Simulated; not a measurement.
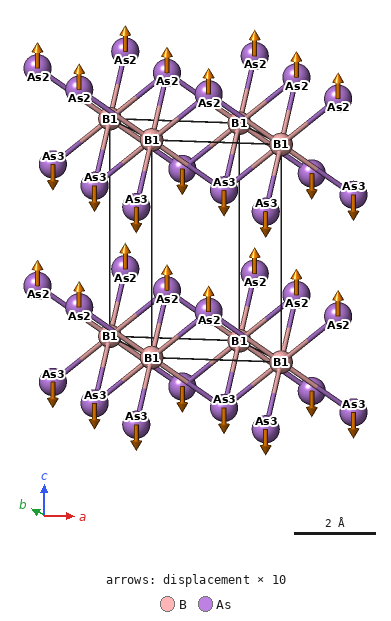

This is a relaxation of a crystal of BAs2 (a generated structure, set up in P-3m1) (coarse preliminary run). The starting structure is drawn; orange arrows show the displacements (the part carried along by the change of the cell is left out), magnified 10 times.

A ball-and-stick model of the cell of the calculation, seen slightly off an axis.

Method: DFT PBE, scalar-relativistic, plane waves, PAW. Set-up: plane-wave cutoff 420 eV; k-point mesh 6 × 6 × 4; occupations gaussian; smearing width 0.1 eV; no spin polarisation; cell and atoms relaxed; force threshold 0.04 eV/Å; at most 70 steps.

**Which element moves most?**

Arsenic: up to 0.067 Å, against 0.000 Å for boron.

**What happened in the run?**

After 8 accepted moves (12 points after the start) the energy has fallen by 155 meV per atom. The largest force component goes from 1.3 to 0.038 eV/Å. The pressure goes from −9.70 to −0.23 GPa. The line search rejected the trial steps at points 5, 8, 10 of the run. The SCF was repeated once at an unchanged geometry on a basis and grid sized afresh for the cell, which shifted the energy by 0.3 meV per atom at most. The largest moves relative to the cell, 0.067 Å, are those of As2 and As3. As2 goes along +c. B stays in place. The volume changes by −13.6 %, with a = b 3.294 → 3.387 Å (+2.8 %), c 5.504 → 4.499 Å (−18.3 %). Among the contacts that change: As2–As3 3.345 → 2.881 Å, B1–As2 2.347 → 2.290 Å. Among the angles between lasting bonds that change: As2–B1–As3 90.9° → 84.6°, As2–B1–As2 89.1° → 95.4°, B1–As2–B1 89.1° → 95.4°. The space group stays P-3m1 (No. 164).

The PBE cell relaxation behind this (3 atoms in its input) took 48 s of wall time on one thread of Intel Xeon at 2.5 GHz (Skylake/Cascade Lake), with a peak memory of 0.35 GiB. Launch command: `dft run input.yaml --threads 1 --pin off --max-ram 2560MiB --backend cpu --events-out ev --progress --plain --runs-dir out`. The host was shared, so the time is rough. The program was a development build.
